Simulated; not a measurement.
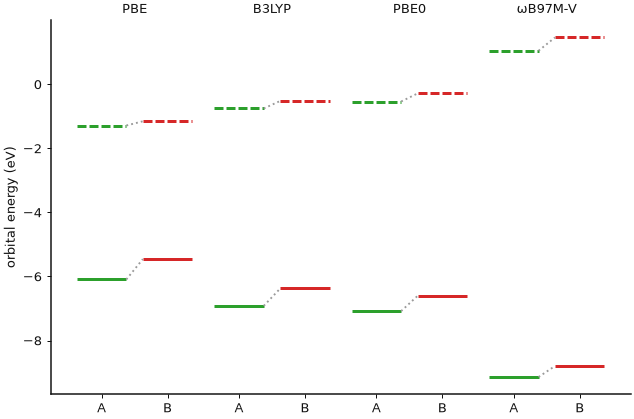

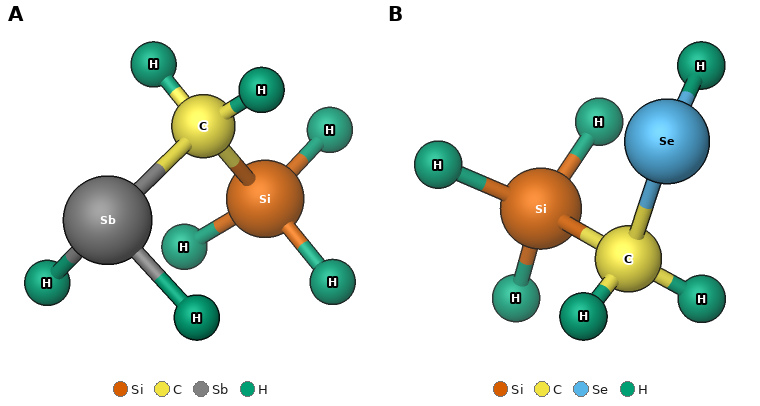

One change: A, CH₇SbSi (SMILES [SiH3][CH2][SbH2]), becomes B, CH₆SeSi (SMILES [SiH3]C[SeH]). SbH₂ on C is replaced by SeH. HOMO (solid) and LUMO (dashed) computed in def2-TZVPP at PBE0-D4/def2-TZVP geometries, both minima by their frequencies, gas phase. Empty levels above zero depend strongly on the basis.

**What does the change do to HOMO and LUMO?**

PBE: the HOMO rises by 0.64 eV, the LUMO rises by 0.13 eV, and the separation goes from 4.81 to 4.30 eV. B3LYP: the HOMO rises by 0.54 eV, the LUMO rises by 0.24 eV, and the separation goes from 6.16 to 5.86 eV. PBE0: the HOMO rises by 0.48 eV, the LUMO rises by 0.25 eV, and the separation goes from 6.55 to 6.32 eV. ωB97M-V: the HOMO rises by 0.34 eV, the LUMO rises by 0.42 eV, and the separation goes from 10.19 to 10.26 eV.

**Do the functionals agree on the effect?**

They agree on the direction for both levels; the HOMO shift lies between 0.34 and 0.64 eV and the LUMO shift between 0.13 and 0.42 eV, while the separations themselves differ by up to 6.0 eV between functionals.

Known limits of this run: core potentials past krypton; spin-orbit coupling is left out, and with Sb it can shift these values.
